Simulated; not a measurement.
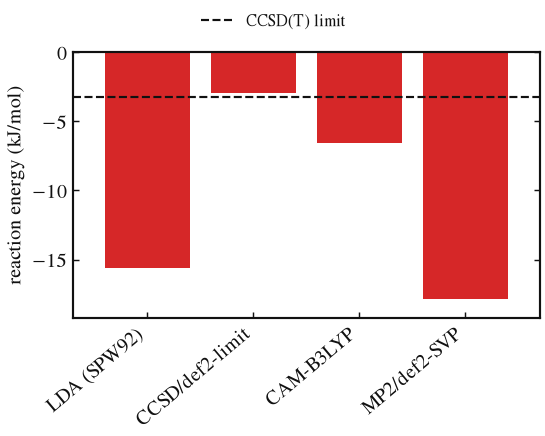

Electronic reaction energy of Si₂NH₃Cl₂F₂ (F[SiH2]N[Si](F)(Cl)Cl) + CH₃Cl (CCl) → SiCl₃F (F[Si](Cl)(Cl)Cl) + CH₆FNSi (CN[SiH2]F) (SMILES in brackets) at several levels (functionals in def2-TZVPP unless a basis is named), isolated molecules at PBE0-D4 triple-zeta geometries, minima by their frequencies, no zero-point or thermal terms. The line is frozen-core CCSD(T) at the basis limit (MP2 extrapolated from triple and quadruple zeta, plus CCSD(T) less MP2 in a smaller set). The distance of MP2/def2-SVP to the limit includes basis error.

What range do the values span, the line included?

Answer. From −17.8 kJ/mol (MP2/def2-SVP) to −3.0 kJ/mol (CCSD/def2-limit).

Give the values.

Answer.
| level | kJ/mol | less CCSD(T) limit |
| --- | --- | --- |
| LDA (SPW92) | −15.6 | −12.4 |
| CCSD/def2-limit | −3.0 | 0.3 |
| CAM-B3LYP | −6.6 | −3.4 |
| MP2/def2-SVP | −17.8 | −14.6 |
| CCSD(T) limit | −3.2 | 0.0 |

Note: one conformer of each flexible molecule.
